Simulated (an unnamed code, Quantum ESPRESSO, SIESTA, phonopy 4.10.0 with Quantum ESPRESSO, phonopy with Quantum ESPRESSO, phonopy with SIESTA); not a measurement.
## TlSnH3 (Pm-3m): converging finite-displacement phonons

Wanted: convergence of finite-displacement phonons of TlSnH3 (Pm-3m).

Calculated with Quantum ESPRESSO 7.5; DFT LDA, scalar-relativistic, plane waves, JTH PAW pseudopotentials (first level).

The structure was built from a prototype and need not be the compound's stable phase.

## 1. The structure

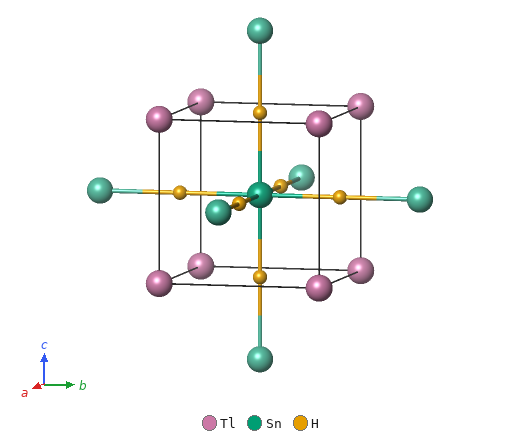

The cell as given, slightly off an axis (thallium pink, tin teal, hydrogen orange). Some periodic images of atoms are drawn too.

## 2. A probe with smearing

A cheap run with smearing and empty bands tells whether the crystal has a gap, which sets the smearing width and the k meshes later on.

This step: DFT LDA, scalar-relativistic, plane waves, PAW; PAW set soft_1 (unnamed code).

File input.yaml:

```yaml
crystal:
  lattice:
    - [4.802, 0.0, 0.0]
    - [0.0, 4.802, 0.0]
    - [0.0, 0.0, 4.802]
  atoms:
    - { symbol: Tl, position: [0.0, 0.0, 0.0] }
    - { symbol: Sn, position: [0.5, 0.5, 0.5] }
    - { symbol: H, position: [0.5, 0.5, 0.0] }
    - { symbol: H, position: [0.5, 0.0, 0.5] }
    - { symbol: H, position: [0.0, 0.5, 0.5] }
kpoints:
  mp_grid: { grid: [4, 4, 4] }
hamiltonian:
  xc: lda
  pseudopotentials: { kind: paw, paw: { folder: soft_1 }, xc_functional: pbe }
scf:
  occupations: { method: gaussian, width: 0.1 }
output:
  forces: true
  stress: true
  eigenvalues: true
```

Launch:

```
> dft run input.yaml --threads 4 --pin off --max-ram 9216MiB --backend cpu --events-out ev --progress --plain --runs-dir out
```

Numbers of over 12 decimals in the logs are rounded to 6 here.

Output:

```text
Engine: dft, aarch64-unknown-linux-gnu
Pseudopotentials: kind: paw
Pseudopotential: Tl, paw, valence charge 13, recommended cutoff 420 eV (normal), soft_1/Tl.paw
Pseudopotential: Sn, paw, valence charge 14, recommended cutoff 420 eV (normal), soft_1/Sn.paw
Pseudopotential: H, paw, valence charge 1, recommended cutoff 420 eV (normal), soft_1/H.paw
Functional definition: SPW92
  exchange = slater_x
  correlation = pw_c
Crystal: 5 atoms, lattice volume = 110.730 Å³
Basis set: ecut = 420 eV, 2109 PW (Γ)
Bands: 20, of which v1, the nominal top of the filled ones, is band 15 counted from 1 (14 counted from 0)
Symmetry: 48 space group operations
Space group: Pm-3m (ITA 221), of the structure as read, at distance tolerance 4.8e-5 Å
k-points: 10 of 64
Non-local potential: Tl, projectors of the file, l = 0: 2, l = 1: 2, l = 2: 2, l = 3: 1
Non-local potential: Sn, projectors of the file, l = 0: 2, l = 1: 2, l = 2: 2, l = 3: 1
[...]
--- Forces (eV/Å), atoms counted from 1 ---
  atom   1  Tl     0.00000000     0.00000000     0.00000000
  atom   2  Sn     0.00000000    -0.00000000    -0.00000000
  atom   3  H     -0.00000000    -0.00000000     0.00000000
  atom   4  H     -0.00000000     0.00000000    -0.00000000
  atom   5  H      0.00000000    -0.00000000    -0.00000000
  max |Σ_I F_I| component: 7.95e-30 eV/Å
--- Stress (GPa, compression-positive) ---
       -7.248452      -0.000000       0.000000
        0.000000      -7.248452       0.000000
        0.000000       0.000000      -7.248452
  P = ⅓ Tr σ = -7.2485 GPa (-72.485 kbar)
--- Band table (eV; the first three rows and the last of 10) ---
  k-point 0: bands = [... 11 lower, -1.4641, 2.3133, 2.3133, 3.7496, 3.7496, 3.7496, 5.9272, 7.8305, ... 1 higher]
  k-point 1: bands = [... 11 lower, -1.8906, 1.1922, 2.3607, 4.1002, 4.1002, 4.4823, 5.9596, 7.1050, ... 1 higher]
  k-point 2: bands = [... 11 lower, -2.7249, 1.0012, 2.4105, 3.5515, 4.6918, 4.6918, 6.1553, 6.1553, ... 1 higher]
  k-point 9: bands = [... 11 lower, -1.7805, 0.2808, 0.2808, 0.2808, 4.0538, 4.0538, 4.0538, 10.1199, ... 1 higher]
[key lines of the parts left out:]
SCF converged after 8 iterations
Free energy (F): -17071.303638 eV
Fermi energy:    4.045599 eV
```

Elapsed: 0.7 s, on 4 threads of Arm Neoverse V1, shared host; peak memory 0.34 GiB; 2.1 s of CPU time.

Worked out from the results:

* pressure: -7.248 GPa
* volume per atom: 22.15 Å³
* gap on the k-mesh: 0 eV

No gap opens on this mesh, so smearing is kept; the start stands at -7.2 GPa.

## 3. Relaxing the cell, Quantum ESPRESSO LDA

A level has its own equilibrium cell, which is sought here; levels that aren't relaxed below take the first one's cell. Plane waves with JTH PAW potentials: the basis doesn't move with the atoms and converges with the cutoff.

This step: DFT LDA, scalar-relativistic, plane waves, JTH PAW pseudopotentials (Quantum ESPRESSO 7.5).

File relax.py:

```python
import os
import numpy as np
from ase.io import read, write
from ase.calculators.espresso import Espresso, EspressoProfile
from ase.constraints import FixSymmetry
from ase.optimize import BFGS
from ase.filters import FrechetCellFilter

def calculator(label):
    return Espresso(profile=EspressoProfile(command='mpirun -n 4 pw.x -nk 4', pseudo_dir=os.path.abspath('pseudo')), directory=label,
                    pseudopotentials={'Tl': 'Tl.upf', 'Sn': 'Sn.upf', 'H': 'H.upf'}, kpts=(8, 8, 8),
                    input_data=dict(ecutwfc=54.0, ecutrho=270.0, occupations='smearing', smearing='fd', degauss=0.00735, conv_thr=1e-10,
                                    mixing_beta=0.7, electron_maxstep=200, tprnfor=True, tstress=True, disk_io='none'))

atoms = read('POSCAR')
atoms.set_constraint(FixSymmetry(atoms, symprec=1e-3))
atoms.calc = calculator('relax')
opt = BFGS(FrechetCellFilter(atoms), trajectory='relax.traj')
if not opt.run(fmax=0.002, steps=80):
    raise RuntimeError('relaxation not converged')
print('cell', atoms.cell.cellpar().round(4), 'volume per atom', round(atoms.get_volume() / len(atoms), 4))
```

File POSCAR:

```
Tl Sn H 
 1.0000000000000000
     4.8019999999999996    0.0000000000000000    0.0000000000000000
     0.0000000000000000    4.8019999999999996    0.0000000000000000
     0.0000000000000000    0.0000000000000000    4.8019999999999996
 Tl  Sn  H  
   1   1   3
Direct
  0.0000000000000000  0.0000000000000000  0.0000000000000000
  0.5000000000000000  0.5000000000000000  0.5000000000000000
  0.5000000000000000  0.5000000000000000  0.0000000000000000
  0.5000000000000000  0.0000000000000000  0.5000000000000000
  0.0000000000000000  0.5000000000000000  0.5000000000000000
```

Launch:

```
> python relax.py
```

Output:

```text
[clock times left out]
Step          Energy          fmax
BFGS:    0   -17000.239996        1.058403
BFGS:    1   -17000.286108        1.047354
BFGS:    2   -17000.844007        0.878826
BFGS:    3   -17001.279858        0.637000
BFGS:    4   -17001.547394        0.315085
BFGS:    5   -17001.593051        0.105877
BFGS:    6   -17001.605399        0.012566
BFGS:    7   -17001.604908        0.000051
cell [ 4.1192  4.1192  4.1192 90.     90.     90.    ] volume per atom 13.9788
```

Relaxation path:

```csv
step,energy less that of the first step (eV),volume (Å³)
1,0.0000,110.73
2,-0.0461,109.73
3,-0.6040,97.32
4,-1.0399,86.32
5,-1.3074,76.56
6,-1.3531,68.07
7,-1.3654,70.11
8,-1.3649,69.89
```

```csv
cell as run,before,after,change
a (Å),4.802,4.119,-14.2 %
b (Å),4.802,4.119,-14.2 %
c (Å),4.802,4.119,-14.2 %
volume (Å³/atom),22.15,13.98,-36.9 %
```

The relaxed structure:

```xyz
5
Lattice="4.1192 0.0000 0.0000 0.0000 4.1192 0.0000 0.0000 0.0000 4.1192" Properties=species:S:1:pos:R:3 pbc="T T T"
Tl    0.0000    0.0000    0.0000
Sn    2.0596    2.0596    2.0596
H     2.0596    2.0596    0.0000
H     2.0596    0.0000    2.0596
H     0.0000    2.0596    2.0596
```

Numbers from this step:

```
volume per atom : 13.98 Å³
```

The cutoff is raised for this step, since the stress converges more slowly than the forces and a low one would shrink the cell.

## 4. Displaced cells, Quantum ESPRESSO LDA (own cell)

At the zone centre all cells move alike, so single atoms of the unit cell are moved, by 0.02 Å along the few directions that symmetry leaves unlike. A plane-wave run of another program serves as the yardstick of the series.

File forces.py:

```python
import os
import numpy as np
from ase.io import read, write
from ase.calculators.espresso import Espresso, EspressoProfile
from glob import glob

def calculator(label):
    return Espresso(profile=EspressoProfile(command='mpirun -n 4 pw.x -nk 4', pseudo_dir=os.path.abspath('pseudo')), directory=label,
                    pseudopotentials={'Tl': 'Tl.upf', 'Sn': 'Sn.upf', 'H': 'H.upf'}, kpts=(8, 8, 8),
                    input_data=dict(ecutwfc=40.0, ecutrho=200.0, occupations='smearing', smearing='fd', degauss=0.00735, conv_thr=1e-10,
                                    mixing_beta=0.7, electron_maxstep=200, tprnfor=True, tstress=False, disk_io='none'))

forces = []
for name in sorted(glob('POSCAR-*')):
    atoms = read(name, format='vasp')
    atoms.calc = calculator(name.replace('POSCAR', 'disp'))
    forces.append(atoms.get_forces())
    print(name, 'energy', round(atoms.get_potential_energy(), 6), 'eV  largest force', round(float(abs(forces[-1]).max()), 5), 'eV/A', flush=True)
np.save('forces.npy', np.array(forces))
```

File POSCAR:

```
Tl Sn H 
 1.0000000000000000
     4.1192020999999981    0.0000000000000000    0.0000000000000000
     0.0000000000000000    4.1192020999999981    0.0000000000000000
     0.0000000000000000    0.0000000000000000    4.1192020999999981
 Tl  Sn  H  
   1   1   3
Direct
  0.0000000000000000  0.0000000000000000  0.0000000000000000
  0.5000000000000000  0.5000000000000000  0.5000000000000000
  0.5000000000000000  0.5000000000000000  0.0000000000000000
  0.5000000000000000  0.0000000000000000  0.5000000000000000
  0.0000000000000000  0.5000000000000000  0.5000000000000000
```

File displace.py:

```python
import phonopy
from phonopy.interface.calculator import read_crystal_structure, write_supercells_with_displacements

cell, info = read_crystal_structure('POSCAR', interface_mode='vasp')
ph = phonopy.Phonopy(cell, supercell_matrix=[1, 1, 1], primitive_matrix='P')
ph.generate_displacements(distance=0.02)
write_supercells_with_displacements('vasp', ph.supercell, ph.supercells_with_displacements)
ph.save('phonopy_disp.yaml')
print(len(ph.supercells_with_displacements), 'displaced supercells of', len(ph.supercell), 'atoms')
```

Launch:

```
> python displace.py
> python forces.py
```

Output:

```text
POSCAR-001 energy -17001.554805 eV  largest force 0.02618 eV/A
POSCAR-002 energy -17001.55469 eV  largest force 0.03753 eV/A
POSCAR-003 energy -17001.555057 eV  largest force 0.00772 eV/A
```

The largest force components lie between 0.0077 and 0.038 eV/Å. The forces are taken at 40 Ry, well under the cutoff of the relaxation, so they carry a larger basis error.

## 5. From forces to phonons, Quantum ESPRESSO LDA (own cell)

Forces over shifts give the constants, symmetry fills in the rest, and the drift of the forces is removed so that the acoustic modes vanish at Γ.

File phonons.py:

```python
import numpy as np
import phonopy

ph = phonopy.load('phonopy_disp.yaml', produce_fc=False, is_nac=False)
f = np.load('forces.npy')
ph.forces = f - f.mean(axis=1, keepdims=True)
ph.produce_force_constants()
ph.symmetrize_force_constants()
ph.run_qpoints([[0, 0, 0]])
print('THz', np.round(ph.qpoints.frequencies[0], 3))
ph.set_irreps([0, 0, 0], degeneracy_tolerance=0.05)
ph.show_irreps()
```

Launch:

```
> python phonons.py
```

Output:

```text
THz [-10.647 -10.647 -10.647  -0.     -0.      0.      2.056   2.056   2.056
  11.144  11.144  11.144  11.9    11.9    11.9  ]

-------------------------------
  Irreducible representations
-------------------------------
q-point: [0. 0. 0.]
Point group: m-3m
Point group at q-point: m-3m

Original rotation matrices:

     1         2         3         4         5         6
 --------  --------  --------  --------  --------  --------
  1  0  0  -1  0  0   0 -1  0   0  1  0  -1  0  0   1  0  0
  0  1  0   0 -1  0   1  0  0  -1  0  0   0 -1  0   0  1  0
  0  0  1   0  0 -1   0  0  1   0  0 -1   0  0  1   0  0 -1

     7         8         9        10        11        12
 --------  --------  --------  --------  --------  --------
  0  1  0   0 -1  0   1  0  0  -1  0  0   0 -1  0   0  1  0
 -1  0  0   1  0  0   0 -1  0   0  1  0  -1  0  0   1  0  0
  0  0  1   0  0 -1   0  0 -1   0  0  1   0  0 -1   0  0  1

    13        14        15        16        17        18
 --------  --------  --------  --------  --------  --------
 -1  0  0   1  0  0   0  1  0   0 -1  0   0  0  1   0  0 -1
  0  1  0   0 -1  0   1  0  0  -1  0  0   1  0  0  -1  0  0
  0  0 -1   0  0  1   0  0 -1   0  0  1   0  1  0   0 -1  0

    19        20        21        22        23        24
 --------  --------  --------  --------  --------  --------
  0  0  1   0  0 -1   0  0  1   0  0 -1   0  0  1   0  0 -1
  0 -1  0   0  1  0  -1  0  0   1  0  0   0  1  0   0 -1  0
  1  0  0  -1  0  0   0 -1  0   0  1  0  -1  0  0   1  0  0

    25        26        27        28        29        30
 --------  --------  --------  --------  --------  --------
  0  0 -1   0  0  1   0  0 -1   0  0  1   0  0 -1   0  0  1
  1  0  0  -1  0  0   0 -1  0   0  1  0  -1  0  0   1  0  0
  0 -1  0   0  1  0  -1  0  0   1  0  0   0  1  0   0 -1  0

    31        32        33        34        35        36
 --------  --------  --------  --------  --------  --------
  0  0 -1   0  0  1   0  1  0   0 -1  0   1  0  0  -1  0  0
[...]
37        38        39        40        41        42
 --------  --------  --------  --------  --------  --------
[...]
43        44        45        46        47        48
 --------  --------  --------  --------  --------  --------
[...]
Transformation matrix:

 1.000  0.000  0.000
 0.000  1.000  0.000
 0.000  0.000  1.000

Rotation matrices after transformation matrix:

     E         i        C4        S4       C4^2       sgh
 --------  --------  --------  --------  --------  --------
[...]
C4        S4       C4^2       sgh       C2        sgd
 --------  --------  --------  --------  --------  --------
[...]
C4^2       sgh       C2        sgd       C3        S6
 --------  --------  --------  --------  --------  --------
[...]
C2        sgd       C3        S6        C4        S4
 --------  --------  --------  --------  --------  --------
[...]
C3        S6        C2        sgd       C3        S6
 --------  --------  --------  --------  --------  --------
[...]
C4        S4        C3        S6        C4        S4
 --------  --------  --------  --------  --------  --------
[...]
0  1  0   0 -1  0   0  0  1   0  0 -1   0  0  1   0  0 -1
  1  0  0  -1  0  0   1  0  0  -1  0  0   0 -1  0   0  1  0

    C3        S6        C2        sgd       C3        S6
 --------  --------  --------  --------  --------  --------
  0 -1  0   0  1  0  -1  0  0   1  0  0   0 -1  0   0  1  0
  0  0  1   0  0 -1   0  0  1   0  0 -1   0  0 -1   0  0  1
 -1  0  0   1  0  0   0  1  0   0 -1  0   1  0  0  -1  0  0

    C2        sgd       C3        S6        C4        S4
 --------  --------  --------  --------  --------  --------
 -1  0  0   1  0  0   0  1  0   0 -1  0   1  0  0  -1  0  0
  0  0 -1   0  0  1   0  0 -1   0  0  1   0  0 -1   0  0  1
  0 -1  0   0  1  0  -1  0  0   1  0  0   0  1  0   0 -1  0

Character table:

  1 ( -10.647): T1u
    ( 3,   0.0) ( 3, 180.0) ( 1,   0.0) ( 1, 180.0) ( 1, 180.0) ( 1,   0.0)
    ( 1,   0.0) ( 1, 180.0) ( 1, 180.0) ( 1,   0.0) ( 1, 180.0) ( 1,   0.0)
    ( 1, 180.0) ( 1,   0.0) ( 1, 180.0) ( 1,   0.0) ( 0,   0.0) ( 0,   0.0)
    ( 1, 180.0) ( 1,   0.0) ( 0,   0.0) ( 0,   0.0) ( 1,   0.0) ( 1, 180.0)
    ( 0,   0.0) ( 0,   0.0) ( 1, 180.0) ( 1,   0.0) ( 0,   0.0) ( 0,   0.0)
    ( 1,   0.0) ( 1, 180.0) ( 0,   0.0) ( 0,   0.0) ( 1,   0.0) ( 1, 180.0)
    ( 0,   0.0) ( 0,   0.0) ( 1, 180.0) ( 1,   0.0) ( 0,   0.0) ( 0,   0.0)
    ( 1, 180.0) ( 1,   0.0) ( 0,   0.0) ( 0,   0.0) ( 1,   0.0) ( 1, 180.0)

  4 (  -0.000): T1u
    ( 3,   0.0) ( 3, 180.0) ( 1,   0.0) ( 1, 180.0) ( 1, 180.0) ( 1,   0.0)
    ( 1,   0.0) ( 1, 180.0) ( 1, 180.0) ( 1,   0.0) ( 1, 180.0) ( 1,   0.0)
    ( 1, 180.0) ( 1,   0.0) ( 1, 180.0) ( 1,   0.0) ( 0,   0.0) ( 0,   0.0)
    ( 1, 180.0) ( 1,   0.0) ( 0,   0.0) ( 0,   0.0) ( 1,   0.0) ( 1, 180.0)
    ( 0,   0.0) ( 0,   0.0) ( 1, 180.0) ( 1,   0.0) ( 0,   0.0) ( 0,   0.0)
    ( 1,   0.0) ( 1, 180.0) ( 0,   0.0) ( 0,   0.0) ( 1,   0.0) ( 1, 180.0)
    ( 0,   0.0) ( 0,   0.0) ( 1, 180.0) ( 1,   0.0) ( 0,   0.0) ( 0,   0.0)
    ( 1, 180.0) ( 1,   0.0) ( 0,   0.0) ( 0,   0.0) ( 1,   0.0) ( 1, 180.0)

  7 (   2.056): T1u
[...]
10 (  11.144): T1u
[...]
13 (  11.900): T2u
    ( 3,   0.0) ( 3, 180.0) ( 1, 180.0) ( 1,   0.0) ( 1, 180.0) ( 1,   0.0)
    ( 1, 180.0) ( 1,   0.0) ( 1, 180.0) ( 1,   0.0) ( 1,   0.0) ( 1, 180.0)
    ( 1, 180.0) ( 1,   0.0) ( 1,   0.0) ( 1, 180.0) ( 0,   0.0) ( 0,   0.0)
    ( 1,   0.0) ( 1, 180.0) ( 0,   0.0) ( 0,   0.0) ( 1, 180.0) ( 1,   0.0)
    ( 0,   0.0) ( 0,   0.0) ( 1,   0.0) ( 1, 180.0) ( 0,   0.0) ( 0,   0.0)
    ( 1, 180.0) ( 1,   0.0) ( 0,   0.0) ( 0,   0.0) ( 1, 180.0) ( 1,   0.0)
    ( 0,   0.0) ( 0,   0.0) ( 1,   0.0) ( 1, 180.0) ( 0,   0.0) ( 0,   0.0)
    ( 1,   0.0) ( 1, 180.0) ( 0,   0.0) ( 0,   0.0) ( 1, 180.0) ( 1,   0.0)
```

Numbers from this step:

| Property | Result |
| --- | --- |
| highest optical zone-centre mode (no LO-TO term) | 396.9 cm⁻¹ |
| lowest optical zone-centre mode | -355.2 cm⁻¹ |

No LO-TO term; unit eigenvectors of the mass-weighted matrix. Modes at Γ, with each element's share of the kinetic energy (negative means imaginary):

```csv
mode,frequency (cm⁻¹),symmetry,Tl %,Sn %,H %
1,-355.2,T1u,0,1,99
2,-355.2,T1u,0,1,99
3,-355.2,T1u,0,1,99
4,0.0,T1u,63,36,1
5,0.0,T1u,63,36,1
6,0.0,T1u,63,36,1
7,68.6,T1u,37,62,1
8,68.6,T1u,37,62,1
9,68.6,T1u,37,62,1
10,371.7,T1u,0,1,99
11,371.7,T1u,0,1,99
12,371.7,T1u,0,1,99
13,396.9,T2u,0,0,100
14,396.9,T2u,0,0,100
15,396.9,T2u,0,0,100
```

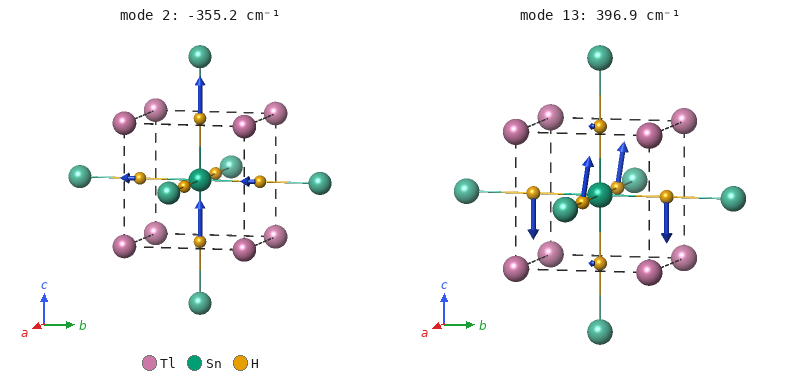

Displacement patterns of modes 2 and 13 at Γ; arrows are exaggerated. Some periodic images of atoms are drawn too.

The lowest optical mode at Γ is imaginary, 355i cm⁻¹.

## 6. Displaced cells, energy shift 0.001 Ry

The energy shift sets how far the orbitals reach: a small one means longer, softer and dearer orbitals. Strictly confined atomic orbitals (DZ) keep the basis small; forces then carry an error of the basis and a ripple from the real-space grid.

This step: DFT LDA, numerical atomic orbitals (DZ), PseudoDojo norm-conserving pseudopotentials converted to PSML (SIESTA 5.4.2).

File forces.py:

```python
import os
import numpy as np
from ase.io import read, write
from ase.units import Rydberg
from ase.calculators.siesta import Siesta
from ase.calculators.siesta.parameters import Species
from glob import glob

def calculator(label):
    return Siesta(label='siesta', directory=label, command='mpirun -n 4 siesta < PREFIX.fdf > PREFIX.out', xc='PW92', basis_set='DZ',
                  energy_shift=0.001 * Rydberg, mesh_cutoff=800 * Rydberg, spin='non-polarized', pseudo_path=os.path.abspath('pseudo'), symlink_pseudos=True,
                  species=[Species(symbol=e, basis_set='DZ', pseudopotential=e + '.psml') for e in ['Tl', 'Sn', 'H']],
                  fdf_arguments={'kgrid.MonkhorstPack': ['10 0 0 0.0', '0 10 0 0.0', '0 0 10 0.0'], 'SCF.DM.Tolerance': 1e-6, 'MaxSCFIterations': 200, 'SCF.MustConverge': True,
                                 'ElectronicTemperature': '0.1 eV', 'SCF.Mixer.Weight': 0.2, 'SCF.Mixer.History': 8, 'Diag.ParallelOverK': True,
                                 'Grid.CellSampling': ['0.5 0.5 0.0', '0.5 0.0 0.5', '0.0 0.5 0.5']})

forces = []
for name in sorted(glob('POSCAR-*')):
    atoms = read(name, format='vasp')
    atoms.calc = calculator(name.replace('POSCAR', 'disp'))
    forces.append(atoms.get_forces())
    print(name, 'energy', round(atoms.get_potential_energy(), 6), 'eV  largest force', round(float(abs(forces[-1]).max()), 5), 'eV/A', flush=True)
np.save('forces.npy', np.array(forces))
```

POSCAR is that of step 4.

displace.py is that of step 4.

Launch:

```
> python displace.py
> python forces.py
```

Output:

```text
POSCAR-001 energy -3833.393742 eV  largest force 0.03158 eV/A
POSCAR-002 energy -3833.393496 eV  largest force 0.05021 eV/A
POSCAR-003 energy -3833.394014 eV  largest force 0.00629 eV/A
```

The largest force components lie between 0.0063 and 0.050 eV/Å.

[end of part 1 of 3]

[Host names and launcher messages were left out of these logs when they were recorded.]

[Logs are printed without paths, hosts, clocks, repeated set-up lines and the standing remarks that a program may print on its own settings, such as how far it seeks lower states.]

[Hosts, paths, dates, database ids (printed as entryN), source tags and the programs' standing remarks are cut or masked in the printed files.]
